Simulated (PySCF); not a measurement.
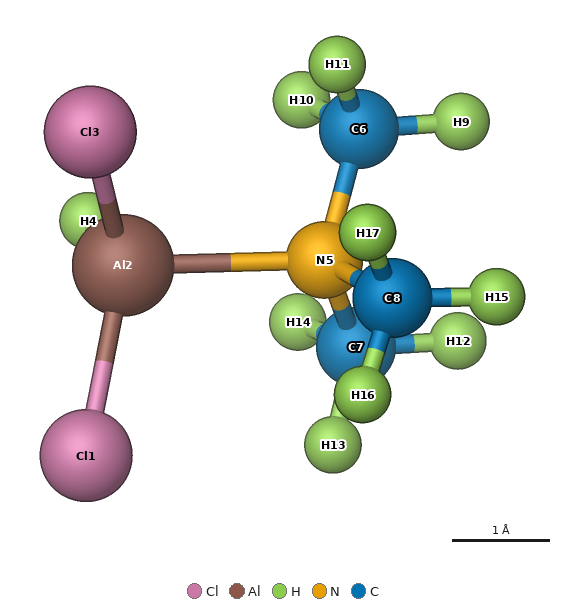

**Figure 1.** The input geometry (ball-and-stick view, seen at a tilt; atoms are numbered from 1 in the order of the input). Sticks mark near contacts. Bond lengths as drawn: Al–Cl 2.05 Å, Al–H 1.54 Å, Al–N 2.11 Å, C–H 1.09 Å and C–N 1.46 Å.

# Geometry relaxation of C3H10AlCl2N

- system: C3H10AlCl2N, SMILES C[N+](C)(C)[AlH-]([Cl])[Cl]
- method: PBE0-D3(BJ)/ma-def2-SVP geometry optimisation, gas phase (PySCF 2.14.0)

**Input file**
```
{"job": {"xc": "PBE0", "basis": "ma-def2-SVP", "d3": "d3bj", "grid": 1, "kind": "geom"}, "charge": 0, "multiplicity": 1}
Cl    -0.824484    -1.690501     0.747080
Al    -0.058410     0.078755     0.046559
Cl     1.766647     0.725386     0.723274
H     -1.102495     1.192290    -0.152830
N      0.288140    -0.309376    -1.998844
C      0.744857     0.932887    -2.609082
C     -0.987499    -0.699514    -2.586578
C      1.276930    -1.361866    -2.199837
H      0.840942     0.832976    -3.694733
H      0.031508     1.723820    -2.379537
H      1.707413     1.212647    -2.184767
H     -0.911845    -0.807098    -3.673113
H     -1.311583    -1.643500    -2.152469
H     -1.733862     0.057961    -2.348465
H      1.429500    -1.566100    -3.264391
H      0.939146    -2.271291    -1.703241
H      2.223043    -1.058033    -1.752343
```

The first line tells a small driver script what to run in PySCF; the rest is the geometry in Å.

Machine: 1 CPU thread, shared host.

Command:
```bash
OMP_NUM_THREADS=1 python <driver script> task.json out
```

**Output**
```
step   0  E = -1336.99482372  max force = 0.030017
step   1  E = -1337.00399441  max force = 0.005324
step   2  E = -1337.00431905  max force = 0.001992
step   3  E = -1337.00432174  max force = 0.000787
step   4  E = -1337.00435294  max force = 0.000552
step   5  E = -1337.00438974  max force = 0.000284
step   6  E = -1337.00441369  max force = 0.000432
step   7  E = -1337.00441022  max force = 0.000306
step   8  E = -1337.00441307  max force = 0.000099
optimisation converged
```

**Trajectory as extended XYZ (Å, eV, eV/Å), 9 frames, from step=0 to step=8**
```
17
Properties=species:S:1:pos:R:3:forces:R:3 step=0 energy=-36381.48226
Cl   -0.8245   -1.6905    0.7471   -0.4293  -1.5278   0.5697
Al   -0.0584    0.0788    0.0466   -0.6161   0.6501  -1.4856
Cl    1.7667    0.7254    0.7233    1.5435   0.3307   0.5235
H    -1.1025    1.1923   -0.1528   -0.5069   0.5475  -0.0332
N     0.2881   -0.3094   -1.9988    0.0460  -0.0461   0.2862
C     0.7449    0.9329   -2.6091    0.0495   0.1986   0.1701
C    -0.9875   -0.6995   -2.5866   -0.1930  -0.0371   0.1731
C     1.2769   -1.3619   -2.1998    0.0792  -0.0823   0.2150
H     0.8409    0.8330   -3.6947    0.0110  -0.0852  -0.2969
H     0.0315    1.7238   -2.3795   -0.2181   0.2784   0.0095
H     1.7074    1.2127   -2.1848    0.3130   0.1104   0.1083
H    -0.9119   -0.8071   -3.6731    0.0878  -0.0115  -0.2987
H    -1.3116   -1.6435   -2.1525   -0.1340  -0.3030   0.1151
H    -1.7339    0.0580   -2.3485   -0.2632   0.2278   0.0135
H     1.4295   -1.5661   -3.2644    0.0220  -0.0298  -0.3028
H     0.9392   -2.2713   -1.7032   -0.0776  -0.2889   0.1187
H     2.2230   -1.0580   -1.7523    0.2863   0.0680   0.1144
17
Properties=species:S:1:pos:R:3:forces:R:3 step=1 energy=-36381.73180
Cl   -0.7812   -1.7775    0.7144    0.0412   0.1008  -0.0899
Al   -0.1068    0.1265   -0.0563   -0.0359   0.0305   0.2738
Cl    1.8492    0.6827    0.6740   -0.0993  -0.0076  -0.0682
H    -1.1920    1.2838   -0.1847    0.0808  -0.0853   0.0655
N     0.2757   -0.3001   -1.9869   -0.0182   0.0142  -0.0765
C     0.7514    0.9455   -2.6076    0.0600   0.1169  -0.1055
C    -1.0030   -0.7050   -2.5899   -0.1212  -0.0543  -0.0998
C     1.2768   -1.3652   -2.1369    0.1144  -0.1222  -0.0143
H     0.8753    0.8111   -3.6963   -0.0057  -0.0103   0.0376
H     0.0243    1.7492   -2.4219   -0.0046  -0.0181  -0.0206
H     1.7119    1.2367   -2.1624    0.0004  -0.0176   0.0133
H    -0.8895   -0.8416   -3.6795    0.0089   0.0031   0.0385
H    -1.3439   -1.6447   -2.1360    0.0137  -0.0033   0.0125
H    -1.7605    0.0688   -2.3984    0.0181   0.0027  -0.0212
H     1.4540   -1.5797   -3.2051   -0.0184   0.0218   0.0219
H     0.9219   -2.2761   -1.6365   -0.0153   0.0172   0.0152
H     2.2186   -1.0521   -1.6668   -0.0190   0.0112   0.0176
17
Properties=species:S:1:pos:R:3:forces:R:3 step=2 energy=-36381.74064
Cl   -0.7660   -1.7704    0.7050    0.0278   0.0634  -0.0325
Al   -0.1054    0.1469   -0.0319    0.0205  -0.0535  -0.0559
Cl    1.8572    0.7110    0.6621   -0.0703  -0.0117  -0.0400
H    -1.1889    1.2961   -0.1283    0.0016  -0.0051   0.0254
N     0.2655   -0.2929   -1.9950   -0.0058   0.0274   0.1024
C     0.7556    0.9400   -2.6373   -0.0166  -0.0345   0.0107
C    -1.0075   -0.7124   -2.6081    0.0357   0.0173   0.0199
C     1.2698   -1.3656   -2.1050   -0.0083   0.0095  -0.0355
H     0.8999    0.7770   -3.7187    0.0078  -0.0013   0.0079
H     0.0237    1.7463   -2.4865    0.0034  -0.0029  -0.0097
H     1.7075    1.2376   -2.1781   -0.0028   0.0023  -0.0005
H    -0.8745   -0.8772   -3.6906    0.0002  -0.0095   0.0071
H    -1.3545   -1.6395   -2.1332   -0.0009   0.0044   0.0044
H    -1.7641    0.0695   -2.4505    0.0030  -0.0032  -0.0098
H     1.4652   -1.5956   -3.1658    0.0104  -0.0083  -0.0002
H     0.8997   -2.2645   -1.5945   -0.0020   0.0072   0.0039
H     2.2004   -1.0430   -1.6195   -0.0036  -0.0017   0.0023
17
Properties=species:S:1:pos:R:3:forces:R:3 step=3 energy=-36381.74071
Cl   -0.7864   -1.7544    0.6847   -0.0014  -0.0041   0.0224
Al   -0.1345    0.1630   -0.0455    0.0405  -0.0312  -0.0292
Cl    1.8208    0.7417    0.6425    0.0039   0.0097   0.0264
H    -1.2226    1.3049   -0.1333   -0.0201   0.0130  -0.0080
N     0.2688   -0.2916   -1.9895   -0.0172   0.0033  -0.0123
C     0.7650    0.9326   -2.6434   -0.0083  -0.0190   0.0157
C    -0.9961   -0.7209   -2.6126    0.0189   0.0069   0.0010
C     1.2753   -1.3654   -2.0814   -0.0205   0.0242   0.0120
H     0.9256    0.7532   -3.7195    0.0035  -0.0030  -0.0036
H     0.0293    1.7393   -2.5163    0.0027   0.0016  -0.0051
H     1.7096    1.2391   -2.1753   -0.0068   0.0033   0.0000
H    -0.8480   -0.9084   -3.6891    0.0012  -0.0069  -0.0041
H    -1.3514   -1.6376   -2.1238   -0.0020   0.0055  -0.0004
H    -1.7534    0.0652   -2.4827   -0.0006  -0.0011  -0.0062
H     1.4814   -1.6036   -3.1380    0.0041  -0.0038  -0.0074
H     0.8994   -2.2591   -1.5664    0.0034   0.0018  -0.0016
H     2.2001   -1.0382   -1.5883   -0.0013  -0.0002   0.0003
17
Properties=species:S:1:pos:R:3:forces:R:3 step=4 energy=-36381.74156
Cl   -0.7801   -1.7561    0.6906   -0.0040  -0.0144   0.0109
Al   -0.1332    0.1593   -0.0480   -0.0159   0.0178   0.0078
Cl    1.8155    0.7468    0.6497    0.0131   0.0069   0.0111
H    -1.2272    1.2979   -0.1368   -0.0063   0.0013  -0.0059
N     0.2662   -0.2899   -1.9900    0.0116  -0.0140  -0.0284
C     0.7626    0.9329   -2.6449    0.0005   0.0062   0.0036
C    -0.9941   -0.7236   -2.6177   -0.0065  -0.0006   0.0037
C     1.2755   -1.3608   -2.0763    0.0027  -0.0032   0.0001
H     0.9320    0.7493   -3.7190    0.0030  -0.0017   0.0005
H     0.0239    1.7383   -2.5273   -0.0025  -0.0015   0.0003
H     1.7026    1.2450   -2.1713   -0.0014   0.0024   0.0003
H    -0.8388   -0.9214   -3.6915    0.0040  -0.0037   0.0006
H    -1.3535   -1.6355   -2.1231   -0.0020   0.0010  -0.0007
H    -1.7521    0.0637   -2.5006    0.0015   0.0018  -0.0011
H     1.4868   -1.6010   -3.1318    0.0005   0.0011   0.0006
H     0.9001   -2.2548   -1.5612    0.0029   0.0004  -0.0023
H     2.1977   -1.0308   -1.5801   -0.0012   0.0001  -0.0011
17
Properties=species:S:1:pos:R:3:forces:R:3 step=5 energy=-36381.74256
Cl   -0.7976   -1.7422    0.6982   -0.0052  -0.0104  -0.0039
Al   -0.1558    0.1705   -0.0534   -0.0113   0.0078   0.0035
Cl    1.7825    0.7723    0.6626    0.0096   0.0060  -0.0004
H    -1.2576    1.3016   -0.1609    0.0091  -0.0104  -0.0127
N     0.2685   -0.2922   -1.9903    0.0024   0.0036   0.0033
C     0.7649    0.9297   -2.6460    0.0041   0.0143  -0.0128
C    -0.9829   -0.7354   -2.6280   -0.0146  -0.0056  -0.0039
C     1.2841   -1.3576   -2.0624    0.0062  -0.0079   0.0047
H     0.9485    0.7406   -3.7169    0.0013   0.0026   0.0022
H     0.0201    1.7314   -2.5423   -0.0041  -0.0025   0.0006
H     1.6971    1.2509   -2.1634    0.0028   0.0008   0.0031
H    -0.8137   -0.9481   -3.6969    0.0017   0.0013   0.0034
H    -1.3482   -1.6409   -2.1259   -0.0006  -0.0033   0.0011
H    -1.7430    0.0526   -2.5312    0.0007   0.0011  -0.0008
H     1.5066   -1.6011   -3.1150   -0.0017   0.0034   0.0075
H     0.9093   -2.2515   -1.5472   -0.0013  -0.0035   0.0023
H     2.2000   -1.0207   -1.5594    0.0009   0.0028   0.0027
17
Properties=species:S:1:pos:R:3:forces:R:3 step=6 energy=-36381.74321
Cl   -0.8360   -1.7238    0.6967   -0.0034   0.0015  -0.0123
Al   -0.1986    0.1866   -0.0677    0.0016   0.0020   0.0056
Cl    1.7219    0.8149    0.6771    0.0003   0.0044   0.0006
H    -1.3106    1.3035   -0.2133    0.0115  -0.0081  -0.0101
N     0.2718   -0.2933   -1.9902   -0.0040   0.0041   0.0222
C     0.7690    0.9259   -2.6502    0.0014   0.0112  -0.0100
C    -0.9610   -0.7581   -2.6482   -0.0108  -0.0049  -0.0071
C     1.3000   -1.3481   -2.0260    0.0082  -0.0093  -0.0059
H     0.9795    0.7258   -3.7141   -0.0006   0.0016  -0.0009
H     0.0125    1.7197   -2.5737   -0.0030  -0.0007  -0.0003
H     1.6860    1.2645   -2.1507    0.0033   0.0001   0.0039
H    -0.7642   -0.9941   -3.7075   -0.0005   0.0052   0.0007
H    -1.3343   -1.6541   -2.1352    0.0015  -0.0052   0.0014
H    -1.7268    0.0279   -2.5880   -0.0029  -0.0012  -0.0004
H     1.5481   -1.6016   -3.0704    0.0008  -0.0004   0.0054
H     0.9238   -2.2400   -1.5083   -0.0042  -0.0038   0.0031
H     2.2008   -0.9949   -1.5074    0.0007   0.0036   0.0039
17
Properties=species:S:1:pos:R:3:forces:R:3 step=7 energy=-36381.74312
Cl   -0.8728   -1.6967    0.6899   -0.0033   0.0066  -0.0007
Al   -0.2325    0.2097   -0.0833    0.0036  -0.0157   0.0051
Cl    1.6700    0.8625    0.6892   -0.0076  -0.0007  -0.0010
H    -1.3484    1.3157   -0.2707    0.0062  -0.0007  -0.0030
N     0.2743   -0.2965   -1.9888    0.0006   0.0117   0.0111
C     0.7714    0.9194   -2.6556    0.0005   0.0023  -0.0087
C    -0.9420   -0.7820   -2.6632   -0.0015  -0.0017   0.0002
C     1.3133   -1.3415   -1.9909    0.0021  -0.0023  -0.0012
H     1.0045    0.7083   -3.7127   -0.0004  -0.0003  -0.0011
H     0.0047    1.7053   -2.6037   -0.0007   0.0003  -0.0016
H     1.6748    1.2744   -2.1428    0.0016   0.0004  -0.0004
H    -0.7233   -1.0298   -3.7153   -0.0001   0.0052  -0.0023
H    -1.3164   -1.6749   -2.1454    0.0032  -0.0007   0.0013
H    -1.7158   -0.0024   -2.6275   -0.0036  -0.0028   0.0005
H     1.5855   -1.6048   -3.0267    0.0020  -0.0018  -0.0011
H     0.9350   -2.2310   -1.4703   -0.0033   0.0003   0.0019
H     2.1995   -0.9727   -1.4580    0.0006   0.0000   0.0008
17
Properties=species:S:1:pos:R:3:forces:R:3 step=8 energy=-36381.74319
Cl   -0.8776   -1.6976    0.6895   -0.0008   0.0038  -0.0020
Al   -0.2339    0.2076   -0.0831    0.0039  -0.0038   0.0004
Cl    1.6669    0.8608    0.6922   -0.0031  -0.0010   0.0005
H    -1.3482    1.3142   -0.2739    0.0012   0.0019  -0.0001
N     0.2751   -0.2957   -1.9886    0.0000   0.0051   0.0022
C     0.7717    0.9201   -2.6564   -0.0009  -0.0019   0.0003
C    -0.9411   -0.7819   -2.6630    0.0017  -0.0030  -0.0010
C     1.3143   -1.3408   -1.9902   -0.0016  -0.0001   0.0019
H     1.0049    0.7081   -3.7133   -0.0003  -0.0010   0.0000
H     0.0045    1.7056   -2.6052    0.0000   0.0002  -0.0005
H     1.6751    1.2759   -2.1439    0.0000   0.0003  -0.0002
H    -0.7226   -1.0278   -3.7157   -0.0008   0.0027  -0.0015
H    -1.3138   -1.6759   -2.1458    0.0017  -0.0011  -0.0014
H    -1.7163   -0.0036   -2.6261   -0.0013  -0.0012   0.0020
H     1.5871   -1.6046   -3.0257    0.0002  -0.0011  -0.0011
H     0.9353   -2.2299   -1.4694   -0.0001   0.0005   0.0003
H     2.2002   -0.9718   -1.4569    0.0001  -0.0002   0.0003
```

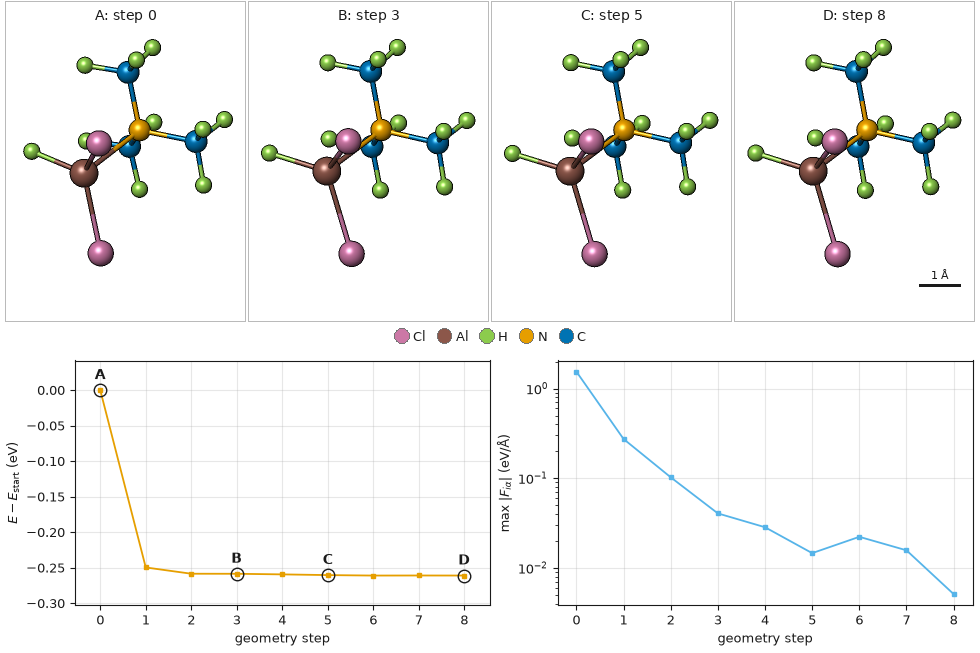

**Figure 2.** Frames of the relaxation (ball-and-stick view, seen at a tilt) above the curves, on which the letters mark them (steps are counted from 0).

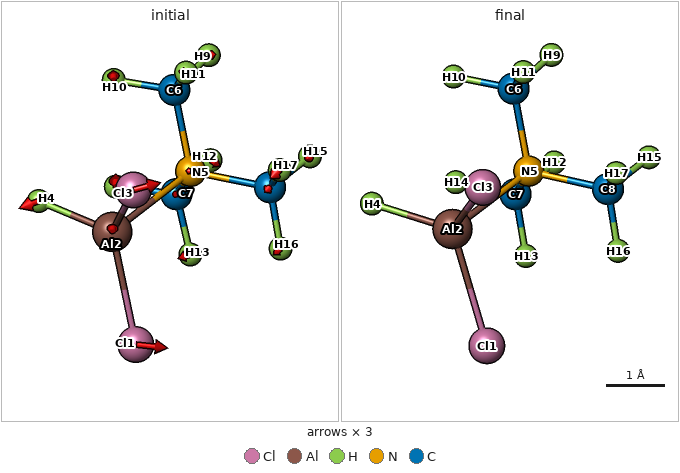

**Figure 3.** Before (left) and after (right) the relaxation, at one scale (ball-and-stick view, seen at a tilt). The red arrows give the displacements, magnified 3 times. Cl1 moves most after the best rigid fit: 0.19 Å. Largest moves by element: Cl 0.19 Å, H 0.13 Å, Al 0.08 Å, C 0.06 Å, N 0.03 Å. Among the contacts that change: Al2–Cl3 2.051 → 2.154 Å, Al2–N5 2.111 → 2.036 Å, Al2–H4 1.539 → 1.582 Å, N5–C6 1.457 → 1.473 Å. Among the angles that change: H4–Al2–N5 96.8° → 103.7°, Cl1–Al2–Cl3 119.4° → 113.7°, Cl1–Al2–N5 103.5° → 101.1°. Over 8 geometry steps the energy falls by 0.261 eV. The largest force component goes from 1.5 to 0.0051 eV/Å. (Atoms are counted from 1 in the order of the input.)

**Summary**

```csv
quantity,value
outcome,converged
total energy,−1337.004413 hartree
dipole moment,6.57 D
point group,Cs
wall time,2.8 min
peak memory,0.84 GiB
```

Hardware: one thread of Intel Xeon Platinum 8259CL. The machine was shared with other jobs.
